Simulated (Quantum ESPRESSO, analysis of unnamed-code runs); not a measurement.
## Si (Fd-3m):C_Si (0), modes by finite differences (Quantum ESPRESSO)

Aim: the highest vibrational modes at C_Si in Si (Fd-3m), charge 0, from forces under small displacements. Model: a cell of 64 host atoms with 1 Si taken out and 1 C put in.

Method: Quantum ESPRESSO plane-wave DFT, LDA, GBRV 1.5 LDA potentials; relaxation and finite-displacement force constants of a defect supercell, in Quantum ESPRESSO 7.5.

## (1) The structure

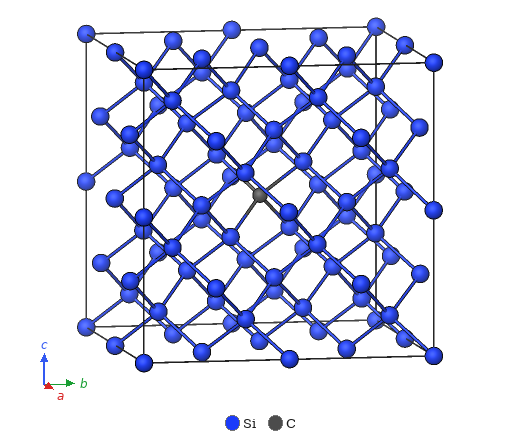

The cell as given, slightly off an axis (silicon blue, carbon dark grey). Bonds to atoms that aren't drawn are left out. Some periodic images of atoms are drawn too.

The cell holds 64 atoms: 63 Si and 1 C. Its edges and angles: a = 10.801 Å, b = 10.801 Å, c = 10.801 Å, α = 90.0°, β = 90.0°, γ = 90.0°. It derives from Si. Nearest the centre at fractional (0.500, 0.500, 0.500): C57 at 0.01 Å, Si61 at 2.34 Å, Si16 at 2.35 Å, Si23 at 2.35 Å, Si38 at 2.35 Å, Si58 at 3.81 Å, Si12 at 3.82 Å, Si60 at 3.82 Å.

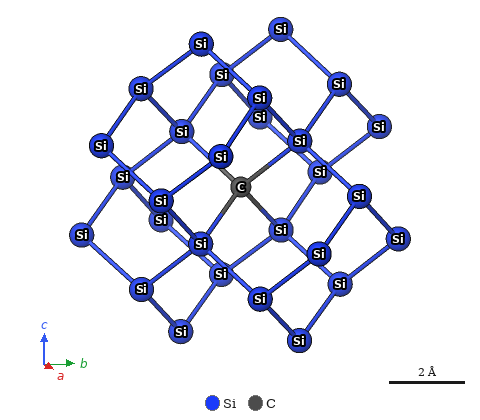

The atoms within 5 Å of the centre.

The host's cell was relaxed beforehand at this level; the supercell's shortest repeat is 10.8 Å, and it is sampled at the zone centre.

## (2) Relaxation

Harmonic modes want a structure without forces; the start is slightly displaced and has no symmetry.

The input, pw.in:

```
&CONTROL
  calculation = 'relax'
  prefix = 'pwscf'
  outdir = './tmp'
  pseudo_dir = './pseudo'
  tprnfor = .true.
  disk_io = 'low'
  nstep = 90
  forc_conv_thr = 0.00047
  etot_conv_thr = 0.0001
/
&SYSTEM
  ibrav = 0
  nat = 64
  ntyp = 2
  ecutwfc = 45
  ecutrho = 360
  nbnd = 136
  occupations = 'smearing'
  smearing = 'fd'
  degauss = 0.00073499
  nosym = .true.
/
&ELECTRONS
  conv_thr = 6d-08
  electron_maxstep = 100
  mixing_beta = 0.5
/
&IONS
  ion_dynamics = 'bfgs'
/
ATOMIC_SPECIES
Si    28.0850 si_lda_v1.uspp.F.UPF
C     12.0110 c_lda_v1.2.uspp.F.UPF
CELL_PARAMETERS angstrom
  10.8007774905    0.0000000000    0.0000000000
   0.0000000000   10.8007774905    0.0000000000
   0.0000000000    0.0000000000   10.8007774905
ATOMIC_POSITIONS crystal
Si     0.0000017084    0.0004148945   -0.0003807196
Si    -0.0012368441    0.2493685583    0.2486228123
Si     0.2500835268    0.0018612761    0.2493164290
Si     0.2491382913    0.2506802872    0.0004956407
Si     0.1251463981    0.1237077763    0.1249593754
Si     0.1259656294    0.3731331697    0.3743644683
Si     0.3723596029    0.1232091043    0.3724422188
Si     0.3746735080    0.3732397844    0.1253767289
Si     0.0002176942   -0.0002596076    0.4965047520
Si    -0.0007481307    0.2499326424    0.7501573623
Si     0.2478749644   -0.0006634985    0.7486410436
Si     0.2488766958    0.2514733642    0.4988785048
Si     0.1249548342    0.1262282308    0.6241895022
Si     0.1248448696    0.3751534114    0.8750885794
Si     0.3732986561    0.1251057427    0.8768871189
Si     0.3728513426    0.3761935011    0.6251657575
Si    -0.0008908670    0.5027781563    0.0010586178
Si    -0.0016655591    0.7501034873    0.2508009001
Si     0.2497378215    0.5009484182    0.2499076215
Si     0.2509266660    0.7519978042   -0.0009383522
Si     0.1252821166    0.6243565636    0.1251767490
Si     0.1233512374    0.8741954724    0.3747275252
Si     0.3762481933    0.6265904716    0.3731618993
Si     0.3738964095    0.8758984123    0.1222329495
Si    -0.0006432452    0.4998648890    0.5017457285
Si     0.0009574365    0.7495455696    0.7494881259
Si     0.2496525314    0.5021158607    0.7494055637
Si     0.2495782520    0.7504896718    0.4998322753
Si     0.1247260139    0.6234527959    0.6249839991
Si     0.1243839593    0.8766195053    0.8759070021
Si     0.3749664696    0.6259282402    0.8745279929
Si     0.3764611814    0.8749925012    0.6258101949
Si     0.4982072218    0.0004814654   -0.0023445592
Si     0.4971733577    0.2495771459    0.2487501905
Si     0.7502278347    0.0031174931    0.2488449121
Si     0.7491334741    0.2502852627    0.0006846914
Si     0.6247550092    0.1247140062    0.1259755728
Si     0.6257220420    0.3735644425    0.3748900339
Si     0.8750490060    0.1235355435    0.3753608617
Si     0.8738084796    0.3763499955    0.1252676834
Si     0.5001240279   -0.0008208136    0.4998352760
Si     0.4972255521    0.2484287139    0.7505039079
Si     0.7470438697    0.0011757605    0.7475750406
Si     0.7510509500    0.2488257831    0.5010818542
Si     0.6251818636    0.1228656607    0.6267348039
Si     0.6270022269    0.3749086109    0.8746195881
Si     0.8747779785    0.1236457193    0.8765257051
Si     0.8742460377    0.3749289073    0.6238982788
Si     0.4991305166    0.4982255095    0.0017458039
Si     0.4997860049    0.7513414612    0.2500185051
Si     0.7490356201    0.4995463031    0.2492219573
Si     0.7500110535    0.7494788336   -0.0004165280
Si     0.6230854508    0.6238794613    0.1272971368
Si     0.6240677988    0.8735360862    0.3754684751
Si     0.8769544040    0.6229806672    0.3747104072
Si     0.8741222124    0.8725543157    0.1260206581
C      0.4999674413    0.5000992176    0.4989551982
Si     0.5006315992    0.7492510298    0.7498015376
Si     0.7484608597    0.4983110900    0.7518547718
Si     0.7492957386    0.7504050824    0.4999530722
Si     0.6243873424    0.6242945494    0.6258750517
Si     0.6245807696    0.8747896767    0.8750308611
Si     0.8766339217    0.6259450861    0.8755313510
Si     0.8742173183    0.8730807372    0.6263186966
K_POINTS gamma
```

The run is started by

```
$ OMP_NUM_THREADS=1 mpirun -n 4 pw.x -in pw.in > pw.out
```

The log of the run:

```text
[shortened: banners, details of potentials and solvers, and blank lines are left out]
     gamma-point specific algorithms are used
     bravais-lattice index     =            0
     lattice parameter (alat)  =      20.4105  a.u.
     unit-cell volume          =    8502.7940 (a.u.)^3
     number of atoms/cell      =           64
     number of atomic types    =            2
     number of electrons       =       256.00
     number of Kohn-Sham states=          136
     kinetic-energy cutoff     =      45.0000  Ry
     charge density cutoff     =     360.0000  Ry
     scf convergence threshold =      6.0E-08
     mixing beta               =       0.5000
     number of iterations used =            8  plain     mixing
     energy convergence thresh.=      1.0E-04
     force convergence thresh. =      4.7E-04
     Exchange-correlation= SLA  PZ   NOGX NOGC
                           (   1   1   0   0   0   0   0)
     nstep                     =           90
     crystal axes: (cart. coord. in units of alat)
               a(1) = (   1.000000   0.000000   0.000000 )
               a(2) = (   0.000000   1.000000   0.000000 )
               a(3) = (   0.000000   0.000000   1.000000 )
     PseudoPot. # 1 for Si read from file:
     si_lda_v1.uspp.F.UPF
     Pseudo is Ultrasoft + core correction, Zval =  4.0
[...]
PseudoPot. # 2 for C  read from file:
     c_lda_v1.2.uspp.F.UPF
     Pseudo is Ultrasoft + core correction, Zval =  4.0
     atomic species   valence    mass     pseudopotential
     Si                4.00    28.08500     Si( 1.00)
     C                 4.00    12.01100     C ( 1.00)
     No symmetry found
     site n.     atom                  positions (alat units)
         1        Si     tau(   1) = (   0.0000017   0.0004149  -0.0003807  )
         2        Si     tau(   2) = (  -0.0012368   0.2493686   0.2486228  )
         3        Si     tau(   3) = (   0.2500835   0.0018613   0.2493164  )
         4        Si     tau(   4) = (   0.2491383   0.2506803   0.0004956  )
[...]
number of k points=     1  Fermi-Dirac smearing, width (Ry)=  0.0007
                       cart. coord. in units 2pi/alat
        k(    1) = (   0.0000000   0.0000000   0.0000000), wk =   2.0000000
     Dense  grid:   490422 G-vectors     FFT dimensions: ( 125, 125, 125)
     Smooth grid:   173486 G-vectors     FFT dimensions: (  90,  90,  90)
     starting charge     255.9620, renormalised to     256.0000
     Self-consistent Calculation
     iteration #  1     ecut=    45.00 Ry     beta= 0.50
     total energy              =    -617.33616144 Ry
     estimated scf accuracy    <       2.31689765 Ry
     iteration #  2     ecut=    45.00 Ry     beta= 0.50
     total energy              =    -617.24793565 Ry
     estimated scf accuracy    <       0.78819967 Ry
     iteration #  3     ecut=    45.00 Ry     beta= 0.50
     total energy              =    -617.29183330 Ry
     estimated scf accuracy    <       0.86819139 Ry
[...]
estimated scf accuracy    <       0.00000158 Ry
[... 107 further cycles ...]
     iteration #  5     ecut=    45.00 Ry     beta= 0.50
     total energy              =    -617.60606207 Ry
     estimated scf accuracy    <       0.00000002 Ry
     iteration #  6     ecut=    45.00 Ry     beta= 0.50
     total energy              =    -617.60606207 Ry
     estimated scf accuracy    <          1.5E-09 Ry
     iteration #  7     ecut=    45.00 Ry     beta= 0.50
     End of self-consistent calculation
          k = 0.0000 0.0000 0.0000 ( 21694 PWs)   bands (ev):
    -6.7116  -5.6808  -4.7724  -4.7723  -4.7723  -4.7338  -4.7337  -4.4433
    -3.8626  -3.8625  -3.8621  -3.7638  -3.7635  -3.7634  -3.7616  -3.7614
    -3.7612  -3.7475  -3.7473  -3.5467  -3.4843  -3.4842  -3.4839  -2.2602
    -1.7480  -1.7475  -1.7471  -1.6613  -1.6612  -1.5993  -1.5591  -1.5589
[...]
the Fermi energy is     6.3974 ev
!    total energy              =    -617.60606207 Ry
     estimated scf accuracy    <          2.7E-10 Ry
     smearing contrib. (-TS)   =      -0.00000000 Ry
     internal energy E=F+TS    =    -617.60606207 Ry
     The total energy is F=E-TS. E is the sum of the following terms:
     one-electron contribution =     156.28701715 Ry
     hartree contribution      =      40.11383351 Ry
     xc contribution           =    -275.51164177 Ry
     ewald contribution        =    -538.49527096 Ry
     convergence has been achieved in   7 iterations
     Forces acting on atoms (cartesian axes, Ry/au):
     atom    1 type  1   force =     0.00018296    0.00036065   -0.00017324
     atom    2 type  1   force =    -0.00001418   -0.00004794    0.00001467
     atom    3 type  1   force =     0.00035470    0.00013276    0.00022563
     atom    4 type  1   force =     0.00020345   -0.00006514   -0.00033546
[...]
Total force =     0.003403     Total SCF correction =     0.000029
     Energy error            =      2.5E-05 Ry
     Gradient error          =      6.2E-04 Ry/Bohr
     number of scf cycles    =  14
     number of bfgs steps    =  13
     energy             old  =    -617.6060365927 Ry
     energy             new  =    -617.6060620693 Ry
     CASE: energy            _new < energy            _old
     new trust radius        =       0.0029597253 bohr
     new conv_thr            =       0.0000000006 Ry
ATOMIC_POSITIONS (crystal)
Si              -0.0006438967       -0.0005263219       -0.0000330510
Si              -0.0010978073        0.2502689418        0.2500152936
Si               0.2495081680       -0.0004704329        0.2498378414
Si               0.2493448547        0.2501653806       -0.0004083026
[...]
Self-consistent Calculation
     iteration #  1     ecut=    45.00 Ry     beta= 0.50
     total energy              =    -617.60608502 Ry
     estimated scf accuracy    <       0.00000744 Ry
     iteration #  2     ecut=    45.00 Ry     beta= 0.50
     total energy              =    -617.60608601 Ry
     estimated scf accuracy    <       0.00000276 Ry
     iteration #  3     ecut=    45.00 Ry     beta= 0.50
     total energy              =    -617.60608651 Ry
     estimated scf accuracy    <       0.00000047 Ry
[...]
estimated scf accuracy    <       0.00000010 Ry
     iteration #  5     ecut=    45.00 Ry     beta= 0.50
     total energy              =    -617.60608656 Ry
     estimated scf accuracy    <       0.00000001 Ry
     iteration #  6     ecut=    45.00 Ry     beta= 0.50
     total energy              =    -617.60608656 Ry
     estimated scf accuracy    <          2.6E-09 Ry
     iteration #  7     ecut=    45.00 Ry     beta= 0.50
     End of self-consistent calculation
          k = 0.0000 0.0000 0.0000 ( 21694 PWs)   bands (ev):
    -6.7112  -5.6809  -4.7722  -4.7721  -4.7720  -4.7354  -4.7353  -4.4409
    -3.8621  -3.8618  -3.8615  -3.7629  -3.7627  -3.7626  -3.7625  -3.7623
    -3.7622  -3.7495  -3.7494  -3.5460  -3.4839  -3.4839  -3.4837  -2.2600
    -1.7482  -1.7479  -1.7474  -1.6611  -1.6611  -1.5988  -1.5579  -1.5577
[...]
the Fermi energy is     6.3976 ev
!    total energy              =    -617.60608656 Ry
     estimated scf accuracy    <          3.5E-10 Ry
     smearing contrib. (-TS)   =      -0.00000000 Ry
     internal energy E=F+TS    =    -617.60608656 Ry
     The total energy is F=E-TS. E is the sum of the following terms:
     one-electron contribution =     156.28888677 Ry
     hartree contribution      =      40.11292647 Ry
     xc contribution           =    -275.51198386 Ry
     ewald contribution        =    -538.49591594 Ry
     convergence has been achieved in   7 iterations
     Forces acting on atoms (cartesian axes, Ry/au):
     atom    1 type  1   force =     0.00015206    0.00018751   -0.00002731
     atom    2 type  1   force =     0.00010863   -0.00032768   -0.00015010
     atom    3 type  1   force =    -0.00000320    0.00006621   -0.00001123
     atom    4 type  1   force =     0.00005958   -0.00026758   -0.00005196
[...]
Total force =     0.002230     Total SCF correction =     0.000029
     Energy error            =      2.4E-05 Ry
     Gradient error          =      4.1E-04 Ry/Bohr
     bfgs converged in  15 scf cycles and  14 bfgs steps
     (criteria: energy <  1.0E-04 Ry, force <  4.7E-04 Ry/Bohr)
     End of BFGS Geometry Optimization
     Final energy             =    -617.6060865587 Ry
Begin final coordinates
ATOMIC_POSITIONS (crystal)
Si              -0.0006438967       -0.0005263219       -0.0000330510
Si              -0.0010978073        0.2502689418        0.2500152936
Si               0.2495081680       -0.0004704329        0.2498378414
Si               0.2493448547        0.2501653806       -0.0004083026
[...]
End final coordinates
   JOB DONE.
```

It took 11 min on 4 MPI ranks of Arm Neoverse V1, shared host; peak memory 3.5 GiB; 43 min of CPU time.

Relaxation path:

```csv
step,energy less that of the first step (eV)
0,0.0000
1,-0.6521
2,-1.1892
3,-1.7768
4,-2.1855
5,-2.2612
6,-2.3295
7,-2.3884
8,-2.4073
9,-2.4110
10,-2.4143
11,-2.4161
12,-2.4164
13,-2.4168
14,-2.4171
```

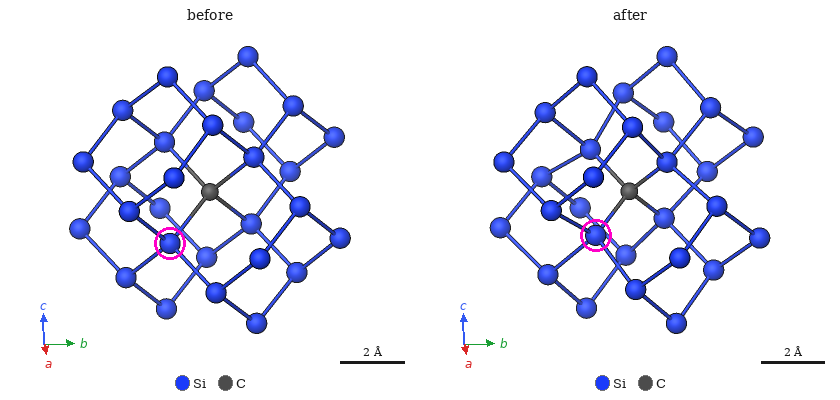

Before and after: the atoms that start within 5 Å of the centre. Si38, which moves most, is ringed if it is among them.

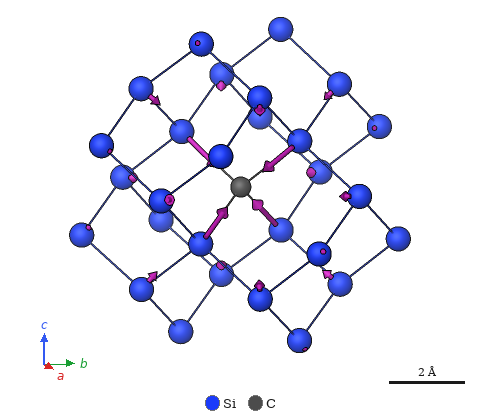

Displacements in the relaxation near the centre, exaggerated; the longest in the cell stands for 0.35 Å.

The atoms that moved most (Å):

```csv
atom,dx,dy,dz,length
Si38,-0.209,0.207,0.197,0.354
Si23,0.180,-0.213,0.215,0.352
Si16,0.214,0.184,-0.200,0.346
Si61,-0.192,-0.190,-0.206,0.340
Si42,0.027,0.083,-0.073,0.114
Si44,-0.083,0.075,-0.005,0.112
Si34,0.018,0.066,0.080,0.105
Si59,-0.054,0.011,-0.085,0.101
```

From the first step to the last the energy fell by 2.417 eV, and the largest move was 0.35 Å (Si38 and 1 other atom alike).

## (3) Displaced atoms

Forces at +u and −u give one row of force constants by a central difference; the threshold is tighter, since small differences of forces are read.

5 atoms, the light atom and those nearest to it (Si16, Si23, Si38, C57 and Si61) are moved by ±0.015 Å along x, y and z, one at a time: 30 runs. The first:

The input, pw.in:

```
&CONTROL
  calculation = 'scf'
  prefix = 'pwscf'
  outdir = './tmp'
  pseudo_dir = './pseudo'
  tprnfor = .true.
  disk_io = 'low'
/
&SYSTEM
  ibrav = 0
  nat = 64
  ntyp = 2
  ecutwfc = 45
  ecutrho = 360
  nbnd = 136
  occupations = 'smearing'
  smearing = 'fd'
  degauss = 0.00073499
  nosym = .true.
/
&ELECTRONS
  conv_thr = 1d-09
  electron_maxstep = 100
  mixing_beta = 0.5
  startingpot = 'file'
  startingwfc = 'file'
/
ATOMIC_SPECIES
Si    28.0850 si_lda_v1.uspp.F.UPF
C     12.0110 c_lda_v1.2.uspp.F.UPF
CELL_PARAMETERS angstrom
  10.8007774905    0.0000000000    0.0000000000
   0.0000000000   10.8007774905    0.0000000000
   0.0000000000    0.0000000000   10.8007774905
ATOMIC_POSITIONS crystal
Si    -0.0006438967   -0.0005263219   -0.0000330510
Si    -0.0010978073    0.2502689418    0.2500152936
[... 13 atom lines left out ...]
Si     0.3940529238    0.3932024179    0.6066248973
[... 6 atom lines left out ...]
Si     0.3929213230    0.6069102934    0.3930321215
[... 14 atom lines left out ...]
Si     0.6064165583    0.3926913403    0.3931307944
[... 12 atom lines left out ...]
Si     0.7433700067    0.5002154314    0.2561819818
[... 5 atom lines left out ...]
C      0.4997298204    0.4998927943    0.4998340471
[... 3 atom lines left out ...]
Si     0.6066037366    0.6066633660    0.6067808181
[... 2 atom lines left out ...]
Si     0.8717543477    0.8721055804    0.6243719489
K_POINTS gamma
```

The log of the run:

```text
[shortened: banners, details of potentials and solvers, and blank lines are left out]
[banner, memory and clock lines left out]
     gamma-point specific algorithms are used
     bravais-lattice index     =            0
     lattice parameter (alat)  =      20.4105  a.u.
     unit-cell volume          =    8502.7940 (a.u.)^3
     number of atoms/cell      =           64
     number of atomic types    =            2
     number of electrons       =       256.00
     number of Kohn-Sham states=          136
     kinetic-energy cutoff     =      45.0000  Ry
     charge density cutoff     =     360.0000  Ry
     scf convergence threshold =      1.0E-09
     mixing beta               =       0.5000
     number of iterations used =            8  plain     mixing
     Exchange-correlation= SLA  PZ   NOGX NOGC
                           (   1   1   0   0   0   0   0)
     crystal axes: (cart. coord. in units of alat)
               a(1) = (   1.000000   0.000000   0.000000 )
[...]
The initial density is read from file :
     ./tmp/pwscf.save/charge-density
     Self-consistent Calculation
     iteration #  1     ecut=    45.00 Ry     beta= 0.50
     total energy              =    -617.60478917 Ry
     estimated scf accuracy    <       0.00318436 Ry
     iteration #  2     ecut=    45.00 Ry     beta= 0.50
[...]
total energy              =    -617.60597931 Ry
     estimated scf accuracy    <          4.4E-09 Ry
     iteration # 11     ecut=    45.00 Ry     beta= 0.50
[...]
k = 0.0000 0.0000 0.0000 ( 21694 PWs)   bands (ev):
    -6.7281  -5.6826  -4.7733  -4.7719  -4.7697  -4.7355  -4.7348  -4.4415
[...]
the Fermi energy is     6.3974 ev
!    total energy              =    -617.60597931 Ry
     estimated scf accuracy    <          8.6E-10 Ry
[...]
convergence has been achieved in  11 iterations
     Forces acting on atoms (cartesian axes, Ry/au):
     atom    1 type  1   force =     0.00013273    0.00022892   -0.00006805
[...]
Total force =     0.009126     Total SCF correction =     0.000059
```

It took 51 s on 4 MPI ranks; peak memory 2.7 GiB.

Force on C57 when it is itself moved (eV/Å):

```csv
move,Fx,Fy,Fz
−x,0.1930,-0.0010,0.0005
+x,-0.1988,-0.0011,0.0007
−y,-0.0028,0.1949,0.0007
+y,-0.0029,-0.1970,0.0005
−z,-0.0030,-0.0010,0.1964
+z,-0.0028,-0.0012,-0.1953
```

The 30 runs took 26 min together.

## (4) The modes

The force constants among the moved atoms are symmetrised, corrected on the diagonal by the sum over all atoms, weighted by the masses and diagonalised.

Frequencies (cm⁻¹): 252, 252, 252, 334, 334, 334, 360, 360, 361, 365, 365, 390, 589, 589, 589.

The highest, neighbours within 1.3 cm⁻¹ together:

```csv
mode (cm⁻¹),modes,mostly on,share
589,3,C57,0.82
390,1,4 Si atoms,1.00
365,2,4 Si atoms,1.00
360,3,4 Si atoms,1.00
334,3,4 Si atoms,1.00
```

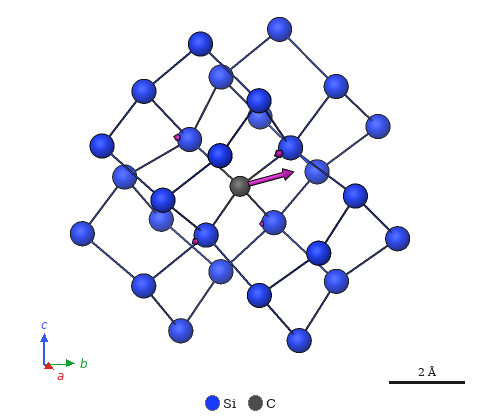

Displacements in the mode at 589 cm⁻¹; arrows are exaggerated.

With one mass changed (modes that lie mostly on that atom and can be followed):

```csv
atom,new mass (u),mode (cm⁻¹),with the new mass (cm⁻¹),old over new
C57,13.003,589,571,1.033
C57,13.003,589,571,1.033
C57,13.003,589,570,1.033
```

## (5) Results

```json
{"atoms displaced": "5", "highest modes": "589 (3 modes), 390, 365 (2 modes), 360 (3 modes) cm⁻¹", "highest mode lies on": "C57, share 0.82"}
```

What this shows: The highest mode lies at 589 cm⁻¹, with a share of 0.82 on C57. In the relaxed cell the nearest neighbours of C57 are Si16 at 2.00 Å, Si61 at 2.00 Å and Si38 at 2.00 Å. A mass of 13.00 u on C57 moves the 589 cm⁻¹ mode to 571 cm⁻¹, a ratio of 1.033 against 1.040 for the atom alone on a fixed wall. The host's spectrum isn't part of this session; modes inside it are discrete here only because the other atoms are held. The runs told in this session's steps took 36 min of wall time together, on 4 MPI ranks. Limits: harmonic modes at zero temperature, one cell at the zone centre, and LDA's own bond lengths, which move frequencies by a few per cent; hydrogen in a bridge or a short hydrogen bond is strongly anharmonic, and modes on the outer displaced atoms depend on the cut.

[Logs are printed without paths, hosts, clocks, repeated set-up lines and the standing remarks that a program may print on its own settings, such as how far it seeks lower states.]

[Hosts, paths, dates, database ids (printed as entryN), source tags and the programs' standing remarks are cut or masked in the printed files.]
